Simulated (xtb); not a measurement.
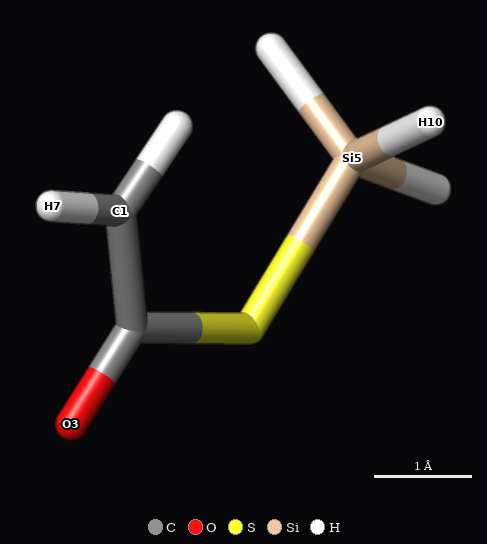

Fig. 1: The structure as given in the input (stick view, seen at a tilt; atoms are numbered from 1 in the order of the input). Bond lengths as drawn: C–C 1.42 Å, C–H 1.08 Å, C–O 1.21 Å, C–S 1.81 Å, H–Si 1.45 Å and S–Si 2.08 Å.

# C₂H₅OSSi: energy and gradient calculation

C₂H₅OSSi, multiplicity 2, computed with GFN1-xTB (xtb 6.7.1).

The geometry was optimised with GFN1-xTB.

Input file (mol.coord)
```
$coord
      1.738585829178     -2.622335148621      0.410108363566  c
     -0.654053108994     -2.921006362618     -0.746347332921  c
     -1.536857565374     -4.893804847682     -1.468921911194  o
     -2.509329526368     -0.068691544630     -1.149879449574  s
     -0.841986372088      3.269263990125      0.105106567052  si
      2.458458099093     -0.819215172287      1.030108607795  h
      2.904527950811     -4.276299041938      0.688994145039  h
     -0.308422200800      3.286706162255      2.799459178282  h
     -2.742748497282      5.156703546140     -0.464797037613  h
      1.491787597302      3.888678419255     -1.203831130432  h
$end
```

File input.inp
```
$chrg 0
$spin 1
$end
```

Machine: 1 thread of AMD EPYC (Zen 5), 16 GiB of memory available, shared host.

Launch command:
```bash
xtb mol.coord --grad --gfn 1 --acc 30 --input input.inp --parallel 1 > out.txt 2> xtb.err
```

Log
```
* xtb version 6.7.1
   ID    Z sym.   atoms
    1    6 c      1, 2
    2    8 o      3
    3   16 s      4
    4   14 si     5
    5    1 h      6-10

           -------------------------------------------------
          |                Calculation Setup                |
           -------------------------------------------------

          program call               : xtb mol.coord --grad --gfn 1 --acc 30 --input input.inp --parallel 1
          coordinate file            : mol.coord
          omp threads                :                     1

           -------------------------------------------------
          |                 G F N 1 - x T B                 |
           -------------------------------------------------

      * Hamiltonian:
        H0-scaling (s, p, d)           1.850000    2.250000    2.000000
        zeta-weighting                 0.000000
      * Dispersion:
        s8                             2.400000
        a1                             0.630000
        a2                             5.000000
        s9                             0.000000
      * Repulsion:
        kExp                           1.500000
        rExp                           1.000000
      * Coulomb:
        alpha                          2.000000
        third order                    atomic
        anisotropic                    false
      * Halogen bond correction:
        rad-scale                      1.300000
        damping                        0.440000

          ...................................................
          :                      SETUP                      :
          :.................................................:
          :  # basis functions                  42          :
          :  # atomic orbitals                  40          :
          :  # shells                           22          :
          :  # electrons                        29          :
          :  # halogen bonds                     0          :
          :  max. iterations                   250          :
          :  Hamiltonian                  GFN1-xTB          :
          :  restarted?                      false          :
          :  GBSA solvation                  false          :
          :  PC potential                    false          :
          :  electronic temp.          300.0000000     K    :
          :  accuracy                   30.0000000          :
          :  -> integral cutoff          0.2000000E+02      :
          :  -> integral neglect         0.3000000E-06      :
          :  -> SCF convergence          0.3000000E-04 Eh   :
          :  -> wf. convergence          0.6000000E-03 e    :
          :  Broyden damping             0.4000000          :
          :  net charge                          0          :
          :  unpaired electrons                  1          :
          ...................................................

 iter      E             dE          RMSdq      gap      omega  full diag
   1    -17.1764873 -0.171765E+02  0.702E+00    4.52       0.0  T
   2    -17.2834744 -0.106987E+00  0.424E+00    4.64       1.0  T
   3    -17.2856510 -0.217656E-02  0.193E+00    5.04       1.0  T
   4    -17.2865632 -0.912230E-03  0.877E-01    4.85       1.0  T
   5    -17.2956495 -0.908628E-02  0.229E-01    4.85       1.0  T
   6    -17.2963405 -0.691056E-03  0.377E-02    4.87       1.0  T
   7    -17.2963537 -0.131977E-04  0.116E-02    4.88       2.7  T
   8    -17.2963558 -0.202902E-05  0.297E-03    4.87      10.6  T
   9    -17.2963558 -0.384238E-07  0.840E-04    4.87      37.6  T

   *** convergence criteria satisfied after 9 iterations ***

         #    Occupation            Energy/Eh            Energy/eV
      -------------------------------------------------------------
         1        2.0000           -0.8958182             -24.3765
       ...           ...                  ...                  ...
         9        2.0000           -0.5419659             -14.7476
        10        2.0000           -0.4883364             -13.2883
        11        2.0000           -0.4855328             -13.2120
        12        2.0000           -0.4721421             -12.8476
        13        2.0000           -0.4612011             -12.5499
        14        2.0000           -0.4573708             -12.4457
        15        1.0000           -0.4321999             -11.7608 (HOMO)
        16                         -0.2530586              -6.8861 (LUMO)
        17                         -0.2388506              -6.4995
        18                         -0.2151476              -5.8545
        19                         -0.1784624              -4.8562
        20                         -0.1756236              -4.7790
       ...                                ...                  ...
        40                          1.4902969              40.5530
      -------------------------------------------------------------
                  HL-Gap            0.1791413 Eh            4.8747 eV
             Fermi-level           -0.3937031 Eh          -10.7132 eV

 SCC (total)                   0 d,  0 h,  0 min,  0.007 sec
 SCC setup                      ...        0 min,  0.000 sec (  1.051%)
 Dispersion                     ...        0 min,  0.000 sec (  0.484%)
 classical contributions        ...        0 min,  0.000 sec (  0.221%)
 integral evaluation            ...        0 min,  0.002 sec ( 24.342%)
 iterations                     ...        0 min,  0.002 sec ( 29.897%)
 molecular gradient             ...        0 min,  0.003 sec ( 42.220%)
 printout                       ...        0 min,  0.000 sec (  1.655%)

         :::::::::::::::::::::::::::::::::::::::::::::::::::::
         ::                     SUMMARY                     ::
         :::::::::::::::::::::::::::::::::::::::::::::::::::::
         :: total energy             -17.145305873976 Eh    ::
         :: gradient norm              0.000059095356 Eh/a0 ::
         :: HOMO-LUMO gap              4.874683842631 eV    ::
         ::.................................................::
         :: SCC energy               -17.296355804416 Eh    ::
         :: -> electrostatic           0.054905107688 Eh    ::
         :: repulsion energy           0.155015219028 Eh    ::
         :: dispersion energy         -0.003965288588 Eh    ::
         :: halogen bond corr.         0.000000000000 Eh    ::
         :: add. restraining           0.000000000000 Eh    ::
         :: total charge               0.000000000001 e     ::
         :::::::::::::::::::::::::::::::::::::::::::::::::::::

           -------------------------------------------------
          |                Property Printout                |
           -------------------------------------------------

    * Orbital Energies and Occupations

         #    Occupation            Energy/Eh            Energy/eV
      -------------------------------------------------------------
         1        2.0000           -0.8958182             -24.3765
       ...           ...                  ...                  ...
         3        2.0000           -0.6901555             -18.7801
         4        2.0000           -0.6475036             -17.6195
         5        2.0000           -0.6261358             -17.0380
         6        2.0000           -0.6073897             -16.5279
         7        2.0000           -0.5936604             -16.1543
         8        2.0000           -0.5792729             -15.7628
         9        2.0000           -0.5419659             -14.7476
        10        2.0000           -0.4883364             -13.2883
        11        2.0000           -0.4855328             -13.2120
        12        2.0000           -0.4721421             -12.8476
        13        2.0000           -0.4612011             -12.5499
        14        2.0000           -0.4573708             -12.4457
        15        1.0000           -0.4321999             -11.7608 (HOMO)
        16                         -0.2530586              -6.8861 (LUMO)
        17                         -0.2388506              -6.4995
        18                         -0.2151476              -5.8545
        19                         -0.1784624              -4.8562
        20                         -0.1756236              -4.7790
        21                         -0.1310683              -3.5666
        22                         -0.0943595              -2.5677
        23                         -0.0902707              -2.4564
        24                         -0.0733085              -1.9948
        25                         -0.0729469              -1.9850
        26                         -0.0668590              -1.8193
       ...                                ...                  ...
        40                          1.4902969              40.5530
      -------------------------------------------------------------
                  HL-Gap            0.1791413 Eh            4.8747 eV
             Fermi-level           -0.3937031 Eh          -10.7132 eV

  Mulliken/CM5 charges         n(s)   n(p)   n(d)
     1c    -0.04577 -0.13981   1.106  2.940  0.000
     2c     0.42975  0.47226   1.029  2.541  0.000
     3o    -0.48196 -0.52670   1.725  4.757  0.000
     4s    -0.10195 -0.08894   1.887  4.220 -0.005
     5si    0.26435 -0.02787   1.253  1.837  0.646
     6h     0.05970  0.11672   0.940  0.000  0.000
     7h     0.07843  0.13360   0.922  0.000  0.000
     8h    -0.07180  0.01548   1.072  0.000  0.000
     9h    -0.05916  0.02954   1.059  0.000  0.000
    10h    -0.07158  0.01572   1.072  0.000  0.000

Wiberg/Mayer (AO) data.
largest (>0.10) Wiberg bond orders for each atom

 ---------------------------------------------------------------------------
     #   Z sym  total        # sym  WBO       # sym  WBO       # sym  WBO
 ---------------------------------------------------------------------------
     1   6 c    3.493 --     2 c    1.261     7 h    0.972     6 h    0.971
                             3 o    0.124     4 s    0.122
     2   6 c    3.906 --     3 o    1.692     1 c    1.261     4 s    0.886
     3   8 o    2.035 --     2 c    1.692     4 s    0.151     1 c    0.124
     4  16 s    2.532 --     5 si   1.311     2 c    0.886     3 o    0.151
                             1 c    0.122
     5  14 si   4.278 --     4 s    1.311    10 h    0.934     8 h    0.934
                             9 h    0.934
     6   1 h    1.006 --     1 c    0.971
     7   1 h    0.999 --     1 c    0.972
     8   1 h    0.990 --     5 si   0.934
     9   1 h    0.988 --     5 si   0.934
    10   1 h    0.990 --     5 si   0.934
 ---------------------------------------------------------------------------

Topologies differ in total number of bonds
Writing topology from bond orders to xtbtopo.mol

 dipole moment from electron density (au)
     X       Y       Z
   1.0767   1.0994   0.6712  total (Debye):    4.267

           -------------------------------------------------
          | TOTAL ENERGY              -17.145305873976 Eh   |
          | GRADIENT NORM               0.000059095356 Eh/α |
          | HOMO-LUMO GAP               4.874683842631 eV   |
           -------------------------------------------------

------------------------------------------------------------------------
------------------------------------------------------------------------
 total:
 *  cpu-time:     0 d,  0 h,  0 min,  0.013 sec
 * ratio c/w:     1.000 speedup
 SCF:
 *  cpu-time:     0 d,  0 h,  0 min,  0.007 sec
 * ratio c/w:     1.000 speedup
```

Standard error
```
normal termination of xtb
```

Key numbers

| quantity | value |
| --- | --- |
| outcome | converged |
| electrons treated | 29 |
| total energy | −17.145306 hartree |
| dispersion energy | −0.003965 hartree |
| basis functions | 42 |
| largest force | 0.002 eV/Å |
| dipole moment | 4.27 D |
| peak memory | 0.071 GiB |

Settings chosen away from the usual ones: method = gfn1-xtb; task = gradient; x = {"accuracy": 30}; geo = {"prev": "A"}. These settings are looser than, or depart from, a standard set-up, so the numbers are not reference values for this system. The record of the run, not the program, notes: no spin polarisation: high-spin states lie too high.
